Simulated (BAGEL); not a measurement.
# Si2NH7 (SMILES [SiH3]N[SiH3]): RI-MP2/6-31G(d) (density fitting with cc-pvqz-jkfit, spherical functions)

What is the energy change on altering one bond length of Si2NH7 at RI-MP2/6-31G* (density fitting with cc-pvqz-jkfit, spherical functions)? 

Program for the calculation: BAGEL 1.2.2.

2 further runs of the same task are left out: 1 that didn't finish, 1 set aside as unsound or not needed.

## (1) The molecule

The species is Si2NH7 (10 atoms), meant as a singlet with charge 0. SMILES: `[SiH3]N[SiH3]`. The shape is that of a PBE0-D4/def2-TZVP optimisation.

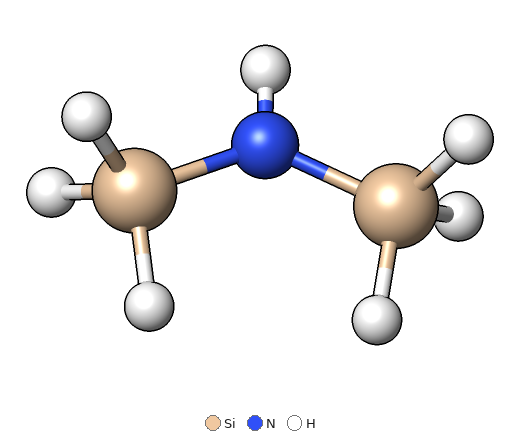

The structure, seen from a chosen angle (silicon light orange, nitrogen blue, hydrogen white).

## (2) A single-point energy at RI-MP2/6-31G(d) (density fitting with cc-pvqz-jkfit, spherical functions)

Input file mp2.json:

```json
{ "bagel": [

{
  "title": "molecule",
  "basis": "6-31gs.json",
  "df_basis": "cc-pvqz-jkfit",
  "angstrom": "true",
  "geometry": [
    { "atom": "Si", "xyz": [   -1.042800,    0.758390,   -0.879990 ] },
    { "atom": "N", "xyz": [    0.119990,    0.500410,    0.368670 ] },
    { "atom": "Si", "xyz": [    0.995830,   -0.935260,    0.755390 ] },
    { "atom": "H", "xyz": [   -1.373610,   -0.567260,   -1.458240 ] },
    { "atom": "H", "xyz": [   -0.532280,    1.645360,   -1.962590 ] },
    { "atom": "H", "xyz": [   -2.274280,    1.393560,   -0.336440 ] },
    { "atom": "H", "xyz": [    0.361990,    1.317290,    0.912940 ] },
    { "atom": "H", "xyz": [    0.403090,   -2.042290,   -0.034740 ] },
    { "atom": "H", "xyz": [    0.897240,   -1.243020,    2.208320 ] },
    { "atom": "H", "xyz": [    2.444830,   -0.827180,    0.426680 ] }
  ]
},
{ "title": "hf" },
{ "title": "mp2", "ncore": 11 }

]}
```

The basis set 6-31G* is read from a file made from the Basis Set Exchange's data (not shown).

Launch:

```sh
$ BAGEL_NUM_THREADS=1 BAGEL mp2.json > mp2.out
```

What it wrote:

```text
* using 1 threads per process

  ===============================================================
  ===============================================================

  *** Geometry ***

  { "atom" : "Si", "xyz" : [     -1.970606,      1.433149,     -1.662940 ] },
  { "atom" : "N", "xyz" : [      0.226748,      0.945638,      0.696685 ] },
  { "atom" : "Si", "xyz" : [      1.881846,     -1.767385,      1.427480 ] },
  { "atom" : "H", "xyz" : [     -2.595747,     -1.071966,     -2.755674 ] },
  { "atom" : "H", "xyz" : [     -1.005863,      3.109280,     -3.708758 ] },
  { "atom" : "H", "xyz" : [     -4.297766,      2.633447,     -0.635779 ] },
  { "atom" : "H", "xyz" : [      0.684062,      2.489317,      1.725207 ] },
  { "atom" : "H", "xyz" : [      0.761730,     -3.859369,     -0.065649 ] },
  { "atom" : "H", "xyz" : [      1.695538,     -2.348967,      4.173120 ] },
  { "atom" : "H", "xyz" : [      4.620059,     -1.563144,      0.806308 ] },

  Number of auxiliary basis functions:      759

  Since a DF basis is specified, we compute 2- and 3-index integrals:
    o Being stored without compression. Storage requirement is 0.025 GB

  Number of basis functions:       64
  Number of electrons      :       42

    * METHOD: MOLECULE                             0.48

  *** RHF ***

  === Nuclear Repulsion ===
   156.9035903748

      * DIIS with orbital gradients will be used.

  === RHF iteration (6-31gs.json) ===
      0       -636.22648867          0.02142349           0.07
      1       -636.33231416          0.01314756           0.06
      2       -636.38312175          0.00166610           0.07
      3       -636.38447614          0.00014038           0.06
      4       -636.38448960          0.00002710           0.07
      5       -636.38449020          0.00000756           0.06
      6       -636.38449025          0.00000232           0.06
      7       -636.38449025          0.00000039           0.06
      8       -636.38449025          0.00000007           0.07
      9       -636.38449025          0.00000002           0.07
     10       -636.38449025          0.00000001           0.10
    * SCF iteration converged.

    * Permanent dipole moment:
           (   -0.096112,    -0.306282,    -0.197409) a.u.

    * METHOD: HF                                   0.90

  *** RHF ***

  === Nuclear Repulsion ===
   156.9035903748

      * DIIS with orbital gradients will be used.

  === RHF iteration (6-31gs.json) ===
      0       -636.38449025          0.00000001           0.07
    * SCF iteration converged.

    * Permanent dipole moment:
           (   -0.096112,    -0.306283,    -0.197409) a.u.

  === DF-MP2 calculation ===

    * freezing 11 orbitals
    * 3-index integral transformation done
    * assembly done

      MP2 correlation energy:   -0.3185801313      0.03

      MP2 total energy:       -636.7030703851

    * METHOD: MP2                                  0.21

  ===============================================================
```

Wall time 2 s (1 thread of Intel Xeon 6975P-C (Granite Rapids), shared host); peak memory 0.12 GiB.

## (3) The distorted shape, same level

Input file job.json:

```json
{ "bagel": [

{
  "title": "molecule",
  "basis": "6-31gs.json",
  "df_basis": "cc-pvqz-jkfit",
  "angstrom": true,
  "geometry": [
    { "atom": "Si", "xyz": [   -0.924489,    1.127710,   -2.623546 ] },
    { "atom": "N", "xyz": [    0.238301,    0.869730,   -1.374886 ] },
    { "atom": "Si", "xyz": [    1.114141,   -0.565940,   -0.988166 ] },
    { "atom": "H", "xyz": [   -1.255299,   -0.197940,   -3.201796 ] },
    { "atom": "H", "xyz": [   -0.413969,    2.014680,   -3.706146 ] },
    { "atom": "H", "xyz": [   -2.155969,    1.762880,   -2.079996 ] },
    { "atom": "H", "xyz": [    0.480301,    1.686610,   -0.830616 ] },
    { "atom": "H", "xyz": [    0.521401,   -1.672970,   -1.778296 ] },
    { "atom": "H", "xyz": [    0.897240,   -1.243020,    2.208320 ] },
    { "atom": "H", "xyz": [    2.563141,   -0.457860,   -1.316876 ] }
  ]
},
{
  "title": "hf",
  "charge": 0
},
{
  "title": "mp2",
  "charge": 0,
  "ncore": 11
}

]}
```

The basis set 6-31G* is read from a file made from the Basis Set Exchange's data (not shown).

Launch:

```sh
$ BAGEL_NUM_THREADS=1 BAGEL job.json > job.out
```

What it wrote:

```text
* using 1 threads per process

  ===============================================================
  ===============================================================

  *** Geometry ***

  { "atom" : "Si", "xyz" : [     -1.747031,      2.131063,     -4.957783 ] },
  { "atom" : "N", "xyz" : [      0.450324,      1.643552,     -2.598158 ] },
  { "atom" : "Si", "xyz" : [      2.105421,     -1.069472,     -1.867363 ] },
  { "atom" : "H", "xyz" : [     -2.372171,     -0.374052,     -6.050518 ] },
  { "atom" : "H", "xyz" : [     -0.782288,      3.807193,     -7.003601 ] },
  { "atom" : "H", "xyz" : [     -4.074191,      3.331360,     -3.930623 ] },
  { "atom" : "H", "xyz" : [      0.907637,      3.187231,     -1.569637 ] },
  { "atom" : "H", "xyz" : [      0.985305,     -3.161455,     -3.360492 ] },
  { "atom" : "H", "xyz" : [      1.695538,     -2.348967,      4.173120 ] },
  { "atom" : "H", "xyz" : [      4.843635,     -0.865230,     -2.488535 ] },

  Number of auxiliary basis functions:      759

  Since a DF basis is specified, we compute 2- and 3-index integrals:
    o Being stored without compression. Storage requirement is 0.025 GB

  Number of basis functions:       64
  Number of electrons      :       42

    * METHOD: MOLECULE                             0.64

  *** RHF ***

  === Nuclear Repulsion ===
   152.8862750982

      * DIIS with orbital gradients will be used.

  === RHF iteration (6-31gs.json) ===
      0       -636.00270731          0.02114666           0.07
      1       -636.13683299          0.01276947           0.06
      2       -636.18718399          0.00171976           0.06
      3       -636.18861411          0.00042536           0.08
      4       -636.18873070          0.00009989           0.07
      5       -636.18873686          0.00002365           0.06
      6       -636.18873730          0.00000682           0.07
      7       -636.18873735          0.00000163           0.09
      8       -636.18873735          0.00000073           0.09
      9       -636.18873735          0.00000027           0.09
     10       -636.18873735          0.00000007           0.08
     11       -636.18873735          0.00000002           0.06
     12       -636.18873735          0.00000001           0.06
    * SCF iteration converged.

    * Permanent dipole moment:
           (   -0.072371,    -0.768838,     1.397140) a.u.

    * METHOD: HF                                   1.08

  *** RHF ***

  === Nuclear Repulsion ===
   152.8862750982

      * DIIS with orbital gradients will be used.

  === RHF iteration (6-31gs.json) ===
      0       -636.18873735          0.00000000           0.07
    * SCF iteration converged.

    * Permanent dipole moment:
           (   -0.072371,    -0.768838,     1.397140) a.u.

  === DF-MP2 calculation ===

    * freezing 11 orbitals
    * 3-index integral transformation done
    * assembly done

      MP2 correlation energy:   -0.3473664578      0.03

      MP2 total energy:       -636.5361038060

    * METHOD: MP2                                  0.17

  ===============================================================
```

Run time: 2.2 s. Hardware: 1 thread of Intel Xeon 6975P-C (Granite Rapids), shared host; peak memory 0.12 GiB.

## (4) Outcome

Level: RI-MP2/6-31G* (density fitting with cc-pvqz-jkfit, spherical functions), 11 core orbitals frozen.

```
                                                          quantity          value
                                         first shape: total energy  -636.70307 Eh
         first shape: correlation energy (11 core orbitals frozen)     -318.6 mEh
                                     distorted shape: total energy  -636.53610 Eh
     distorted shape: correlation energy (11 core orbitals frozen)     -347.4 mEh
energy change with the Si3–H9 bond stretched from 1.488 to 3.275 Å       4.543 eV
```

**Reading.** One bond (distorted shape) is far stretched, which a spin-restricted single reference describes badly; perturbation theory on it can break down and give far too much correlation. With the Si3–H9 bond stretched from 1.488 to 3.275 Å the energy rises by 4.54 eV (438 kJ/mol). The first shape isn't relaxed at this level, so the change isn't measured from a minimum. A restricted reference can't describe the breaking bond well at this length.
